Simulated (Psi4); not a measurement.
## CH$_{5}$Ge: frequency calculation

The run: frequency calculation of CH$_{5}$Ge, multiplicity 2. Method and program: SVWN-RPA/cc-pVDZ, UKS (Psi4 1.11).

The geometry was optimised with SVWN-RPA/cc-pVDZ (4 decimals).

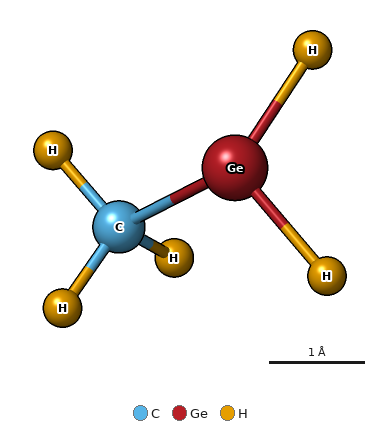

The structure (ball-and-stick view, seen at a tilt). Sticks mark near contacts. Bond lengths as drawn: C–Ge 1.94 Å, C–H 1.11 Å and Ge–H 1.55 Å.

The input (run_ase.py)
```python
import numpy as np
from ase.calculators.psi4 import Psi4
from ase.io import read
from ase.vibrations import Vibrations

a = read('ch5ge.sdf')
calc = Psi4(atoms=a, method='svwn', basis='cc-pVDZ', memory='1600MB', num_threads=1, charge=0, multiplicity=2, label='ch5ge', reference='uks')
calc.psi4.set_options({'df_basis_scf': 'def2-universal-jkfit'})
a.calc = calc

vib = Vibrations(a, delta=0.02)
vib.run()
vib.summary()
```

File ch5ge.sdf
```

     RDKit          3D

  7  6  0  0  0  0  0  0  0  0999 V2000
   -0.2230   -0.7546   -0.1901 C   0  0  0  0  0  0  0  0  0  0  0  0
    0.4029    0.8903    0.6370 Ge  0  0  0  0  0  3  0  0  0  0  0  0
   -1.1563   -1.1090    0.2880 H   0  0  0  0  0  0  0  0  0  0  0  0
    0.5475   -1.5434   -0.0937 H   0  0  0  0  0  0  0  0  0  0  0  0
   -0.4225   -0.5706   -1.2670 H   0  0  0  0  0  0  0  0  0  0  0  0
   -0.6656    2.0173    0.5872 H   0  0  0  0  0  0  0  0  0  0  0  0
    1.7093    1.3769   -0.0466 H   0  0  0  0  0  0  0  0  0  0  0  0
  2  1  1  0
  3  1  1  0
  4  1  1  0
  5  1  1  0
  6  2  1  0
  7  2  1  0
M  RAD  1   2   2
M  END
$$$$
```

Run on 1 thread of Intel Xeon (Granite Rapids), 64 GiB of memory available, shared host.

Run as:
```bash
python run_ase.py
```

Log
```
gradient() will perform analytic gradient computation.

   => Loading Basis Set <=

    Name: CC-PVDZ
    Role: ORBITAL
    Keyword: BASIS

         ---------------------------------------------------------
                                   SCF
                              UKS Reference
                        1 Threads,   1525 MiB Core
         ---------------------------------------------------------

  ==> Geometry <==

    Molecular point group: c1
    Full point group: C1

    Geometry (in Angstrom), charge = 0, multiplicity = 2:

       Center              X                  Y                   Z               Mass
    ------------   -----------------  -----------------  -----------------  -----------------
         C           -0.521144780515    -1.380470433335    -0.677021015123    12.000000000000
         GE           0.104755219485     0.264429566665     0.150078984877    73.921177761000
         H           -1.454444780515    -1.734870433335    -0.198921015123     1.007825032230
         H            0.249355219485    -2.169270433335    -0.580621015123     1.007825032230
         H           -0.720644780515    -1.196470433335    -1.753921015123     1.007825032230
         H           -0.963744780515     1.391429566665     0.100278984877     1.007825032230
         H            1.411155219485     0.751029566665    -0.513521015123     1.007825032230

  Running in c1 symmetry.

  Rotational constants: A =      2.27627  B =      0.30342  C =      0.29120 [cm^-1]
  Rotational constants: A =  68240.92939  B =   9096.24601  C =   8729.84139 [MHz]
  Nuclear repulsion =  106.879530675266736

  Charge       = 0
  Multiplicity = 2
  Electrons    = 43
  Nalpha       = 22
  Nbeta        = 21

  ==> Algorithm <==

  SCF Algorithm Type is DF.
  DIIS enabled.
  MOM disabled.
  Fractional occupation disabled.
  Guess Type is SAD.
  Energy threshold   = 1.00e-08
  Density threshold  = 1.00e-08
  Integral threshold = 1.00e-12

  ==> Primary Basis <==

  Basis Set: CC-PVDZ
    Blend: CC-PVDZ
    Number of shells: 32
    Number of basis functions: 66
    Number of Cartesian functions: 69
    Spherical Harmonics?: true
    Max angular momentum: 2

  ==> DFT Potential <==

   => LibXC <=

    Version 7.1.2

   => Composite Functional: SVWN <=

    Slater exchange
    Vosko, Wilk & Nusair (VWN5_RPA)

    Deriv               =              1
    GGA                 =          FALSE
    Meta                =          FALSE

    Exchange Hybrid     =          FALSE
    MP2 Hybrid          =          FALSE

   => Exchange Functionals <=

    1.0000         XC_LDA_X

   => Correlation Functionals <=

    1.0000   XC_LDA_C_VWN_RPA

   => LibXC Density Thresholds  <==

    XC_LDA_C_VWN_RPA:  1.00E-15
    XC_LDA_X:  1.00E-15

   => Molecular Quadrature <=

    Radial Scheme          =       TREUTLER
    Pruning Scheme         =           NONE
    Nuclear Scheme         =       TREUTLER

    Blocking Scheme        =         OCTREE
    BS radius alpha        =              1
    Pruning alpha          =              1
    Radial Points          =             75
    Spherical Points       =            302
    Total Points           =         151900
    Total Blocks           =           1170
    Max Points             =            256
    Max Functions          =             66
    Weights Tolerance      =       1.00E-15

   => Loading Basis Set <=

    Name: DEF2-UNIVERSAL-JKFIT
    Role: JKFIT
    Keyword: DF_BASIS_SCF

  ==> Integral Setup <==

  DFHelper Memory: AOs need 0.016 GiB; user supplied 1.048 GiB.
  SCF_SUBTYPE=INCORE selected. In-core MEM_DF algorithm will be used.
  Using in-core AOs.

  ==> MemDFJK: Density-Fitted J/K Matrices <==

    J tasked:                   Yes
    K tasked:                    No
    wK tasked:                   No
    Memory [MiB]:              1073
    Algorithm:                 Core
    Schwarz Cutoff:           1E-12
    Mask sparsity (%):       0.0000
    Fitting Condition:        1E-10

   => Auxiliary Basis Set <=

  Basis Set: DEF2-UNIVERSAL-JKFIT
    Blend: DEF2-UNIVERSAL-JKFIT
    Number of shells: 115
    Number of basis functions: 431
    Number of Cartesian functions: 560
    Spherical Harmonics?: true
    Max angular momentum: 5

  Cached 100.0% of DFT collocation blocks in 0.069 [GiB].

  Minimum eigenvalue in the overlap matrix is 1.3284800750E-02.
  Reciprocal condition number of the overlap matrix is 2.6903050985E-03.
    Using symmetric orthogonalization.

  ==> Pre-Iterations <==

  SCF Guess: Superposition of Atomic Densities via on-the-fly atomic UHF (no occupation information).

   -------------------------
    Irrep   Nso     Nmo
   -------------------------
     A         66      66
   -------------------------
    Total      66      66
   -------------------------

  ==> Iterations <==

                           Total Energy        Delta E     RMS |[F,P]|

   @DF-UKS iter SAD: -2111.84565438554773   -2.11185e+03   0.00000e+00
   @DF-UKS iter   1: -2114.46901877481969   -2.62336e+00   1.89029e-02 ADIIS/DIIS
   @DF-UKS iter   2: -2113.90574884162106    5.63270e-01   2.79442e-02 ADIIS/DIIS
   @DF-UKS iter   3: -2115.33235390209347   -1.42661e+00   2.23509e-03 ADIIS/DIIS
   @DF-UKS iter   4: -2115.32619598911288    6.15791e-03   2.73016e-03 ADIIS/DIIS
   @DF-UKS iter   5: -2115.34517892808708   -1.89829e-02   1.10425e-04 ADIIS/DIIS
   @DF-UKS iter   6: -2115.34521537288992   -3.64448e-05   2.62464e-05 DIIS
   @DF-UKS iter   7: -2115.34521732907842   -1.95619e-06   4.58684e-06 DIIS
   @DF-UKS iter   8: -2115.34521740191894   -7.28405e-08   6.92270e-07 DIIS
   @DF-UKS iter   9: -2115.34521740369246   -1.77351e-09   1.94776e-07 DIIS
   @DF-UKS iter  10: -2115.34521740382570   -1.33241e-10   7.56458e-08 DIIS
   @DF-UKS iter  11: -2115.34521740384980   -2.41016e-11   1.18443e-08 DIIS
   @DF-UKS iter  12: -2115.34521740384935    4.54747e-13   2.24500e-09 DIIS
  Energy and wave function converged.

  ==> Post-Iterations <==

   Electrons on quadrature grid:
      Nalpha   =   21.9999963964 ; deviation = -3.604e-06
      Nbeta    =   21.0000004953 ; deviation = 4.953e-07
      Ntotal   =   42.9999968917 ; deviation = -3.108e-06

   @Spin Contamination Metric:   7.521262242E-04
   @S^2 Expected:                7.500000000E-01
   @S^2 Observed:                7.507521262E-01
   @S   Expected:                5.000000000E-01
   @S   Observed:                5.000000000E-01

    Orbital Energies [Eh]
    ---------------------

    Alpha Occupied:

       1A   -396.356818     2A    -49.130159     3A    -43.802597
       4A    -43.800924     5A    -43.800822     6A     -9.805814
       7A     -5.969500     8A     -4.205387     9A     -4.201563
      10A     -4.201227    11A     -1.124647    12A     -1.124259
      13A     -1.124053    14A     -1.121257    15A     -1.121169
      16A     -0.650027    17A     -0.493205    18A     -0.384921
      19A     -0.383003    20A     -0.310726    21A     -0.307518
      22A     -0.187320

    Alpha Virtual:

      23A     -0.003006    24A      0.009462    25A      0.026443
      26A      0.064245    27A      0.078059    28A      0.078791
      29A      0.219740    30A      0.225330    31A      0.250211
      32A      0.267454    33A      0.297322    34A      0.298171
      35A      0.409514    36A      0.419822    37A      0.456539
      38A      0.492392    39A      0.497812    40A      0.500955
      41A      0.565293    42A      0.575501    43A      0.638355
      44A      0.768520    45A      0.780920    46A      0.962330
      47A      0.980454    48A      1.048608    49A      1.239129
      50A      1.316483    51A      1.356356    52A      1.383038
      53A      1.464648    54A      1.500098    55A      1.532995
      56A      1.543676    57A      1.636065    58A      1.645530
      59A      1.733119    60A      1.835071    61A      1.844351
      62A      2.015296    63A      2.026111    64A      2.291846
      65A      2.314083    66A      2.321625

    Beta Occupied:

       1A   -396.355713     2A    -49.129497     3A    -43.801029
       4A    -43.800323     5A    -43.800210     6A     -9.805119
       7A     -5.968000     8A     -4.202352     9A     -4.200468
      10A     -4.200128    11A     -1.121222    12A     -1.120898
      13A     -1.120030    14A     -1.118953    15A     -1.118813
      16A     -0.646520    17A     -0.480197    18A     -0.383024
      19A     -0.378956    20A     -0.303321    21A     -0.301188

    Beta Virtual:

      22A     -0.148277    23A      0.005475    24A      0.018085
      25A      0.040535    26A      0.070403    27A      0.080544
      28A      0.081333    29A      0.232115    30A      0.238320
      31A      0.267078    32A      0.284597    33A      0.312603
      34A      0.313638    35A      0.420468    36A      0.431223
      37A      0.468474    38A      0.502854    39A      0.505974
      40A      0.513519    41A      0.566818    42A      0.581233
      43A      0.642436    44A      0.779420    45A      0.790726
      46A      0.966606    47A      0.987932    48A      1.052012
      49A      1.247070    50A      1.318042    51A      1.364757
      52A      1.389625    53A      1.470996    54A      1.503782
      55A      1.536125    56A      1.545258    57A      1.641062
      58A      1.650829    59A      1.740287    60A      1.837687
      61A      1.852070    62A      2.016882    63A      2.028896
      64A      2.294531    65A      2.316691    66A      2.322808

    Final Occupation by Irrep:
              A
    DOCC [    21 ]
    SOCC [     1 ]
    NA   [    22 ]
    NB   [    21 ]

  @DF-UKS Final Energy: -2115.34521740384935

   => Energetics <=

    Nuclear Repulsion Energy =            106.8795306752667358
    One-Electron Energy =               -3160.7439719428061835
    Two-Electron Energy =                1022.0184492559304772
    DFT Exchange-Correlation Energy =     -83.4992253922403762
    Empirical Dispersion Energy =           0.0000000000000000
    VV10 Nonlocal Energy =                  0.0000000000000000
    Total Energy =                      -2115.3452174038493467

  UHF NO Occupations:
  HONO-2 :   20  A 1.9998890
  HONO-1 :   21  A 1.9998448
  HONO-0 :   22  A 1.0000000
  LUNO+0 :   23  A 0.0001552
  LUNO+1 :   24  A 0.0001110
  LUNO+2 :   25  A 0.0000888
  LUNO+3 :   26  A 0.0000108

Computation Completed

Properties will be evaluated at   0.000000,   0.000000,   0.000000 [a0]

Properties computed using the SCF density matrix

 Multipole Moments:

 ------------------------------------------------------------------------------------
     Multipole            Electronic (a.u.)      Nuclear  (a.u.)        Total (a.u.)
 ------------------------------------------------------------------------------------

 L = 1.  Multiply by 2.5417464519 to convert [e a0] to [Debye]
 Dipole X            :          2.2402327           -2.3678751           -0.1276424
 Dipole Y            :          4.9459738           -5.2519810           -0.3060072
 Dipole Z            :          3.9660079           -4.1693096           -0.2033018
 Magnitude           :                                                    0.3889275

 ------------------------------------------------------------------------------------

	total time  =          4 seconds =       0.07 minutes

         ------------------------------------------------------------
                                   SCF GRAD
         ------------------------------------------------------------

  ==> Geometry <==

    Molecular point group: c1
    Full point group: C1

    Geometry (in Angstrom), charge = 0, multiplicity = 2:

       Center              X                  Y                   Z               Mass
    ------------   -----------------  -----------------  -----------------  -----------------
         C           -0.521144780515    -1.380470433335    -0.677021015123    12.000000000000
         GE           0.104755219485     0.264429566665     0.150078984877    73.921177761000
         H           -1.454444780515    -1.734870433335    -0.198921015123     1.007825032230
         H            0.249355219485    -2.169270433335    -0.580621015123     1.007825032230
         H           -0.720644780515    -1.196470433335    -1.753921015123     1.007825032230
         H           -0.963744780515     1.391429566665     0.100278984877     1.007825032230
         H            1.411155219485     0.751029566665    -0.513521015123     1.007825032230

  Nuclear repulsion =  106.879530675266736

  ==> Basis Set <==

  Basis Set: CC-PVDZ
    Blend: CC-PVDZ
    Number of shells: 32
    Number of basis functions: 66
    Number of Cartesian functions: 69
    Spherical Harmonics?: true
    Max angular momentum: 2

  ==> DFJKGrad: Density-Fitted SCF Gradients <==

    Gradient:                    1
    J tasked:                  Yes
    K tasked:                   No
    wK tasked:                  No
    Integrals threads:           1
    Memory [MiB]:             1144
    Schwarz Cutoff:          1E-12
    Fitting Condition:       1E-10

   => Auxiliary Basis Set <=

  Basis Set: DEF2-UNIVERSAL-JKFIT
    Blend: DEF2-UNIVERSAL-JKFIT
    Number of shells: 115
    Number of basis functions: 431
    Number of Cartesian functions: 560
    Spherical Harmonics?: true
    Max angular momentum: 5

  ==> DFT Potential <==

   => LibXC <=

    Version 7.1.2

   => Composite Functional: SVWN <=

    Slater exchange
    Vosko, Wilk & Nusair (VWN5_RPA)

    Deriv               =              1
    GGA                 =          FALSE
    Meta                =          FALSE

    Exchange Hybrid     =          FALSE
    MP2 Hybrid          =          FALSE

   => Exchange Functionals <=

    1.0000         XC_LDA_X

   => Correlation Functionals <=

    1.0000   XC_LDA_C_VWN_RPA

   => LibXC Density Thresholds  <==

    XC_LDA_C_VWN_RPA:  1.00E-15
    XC_LDA_X:  1.00E-15

   => Molecular Quadrature <=

    Radial Scheme          =       TREUTLER
    Pruning Scheme         =           NONE
    Nuclear Scheme         =       TREUTLER

    Blocking Scheme        =         OCTREE
    BS radius alpha        =              1
    Pruning alpha          =              1
    Radial Points          =             75
    Spherical Points       =            302
    Total Points           =         151900
    Total Blocks           =           1170
    Max Points             =            256
    Max Functions          =             66
    Weights Tolerance      =       1.00E-15

  -Total Gradient:
     Atom            X                  Y                   Z
    ------   -----------------  -----------------  -----------------
       1        0.000737995027     0.000053904754     0.000040959500
       2        0.002033213068     0.001100298714    -0.002260976234
       3        0.000204683118    -0.000518312678    -0.000347450352
       4       -0.000359103415     0.000017200371     0.000565236039
       5       -0.000310685274     0.000300082410     0.000108704038
       6        0.000215846735     0.000238357976     0.000486425424
       7       -0.002519879793    -0.001188743040     0.001411826065

	total time  =          1 seconds =       0.02 minutes
```

Standard output
```
---------------------
  #    meV     cm^-1
---------------------
  0    7.6i     61.2i
  1    3.0i     24.1i
  2    1.4i     11.1i
  3    0.0i      0.2i
  4    0.1       0.6
  5    0.1       0.8
  6   17.4     140.0
  7   58.7     473.4
  8   61.1     493.1
  9   73.7     594.4
 10   94.7     764.1
 11  101.0     814.4
 12  101.5     818.3
 13  144.1    1162.3
 14  166.7    1344.8
 15  168.1    1355.8
 16  251.0    2024.4
 17  256.1    2065.8
 18  370.2    2985.9
 19  383.3    3091.3
 20  386.1    3114.3
---------------------
Zero-point energy: 1.317 eV
```

Key numbers

```tsv
quantity	value
outcome	converged
total energy	−2115.345246 hartree
basis functions	66
⟨S²⟩	0.751
dipole moment	0.99 D
wall time	3.3 min
peak memory	1.3 GiB
```
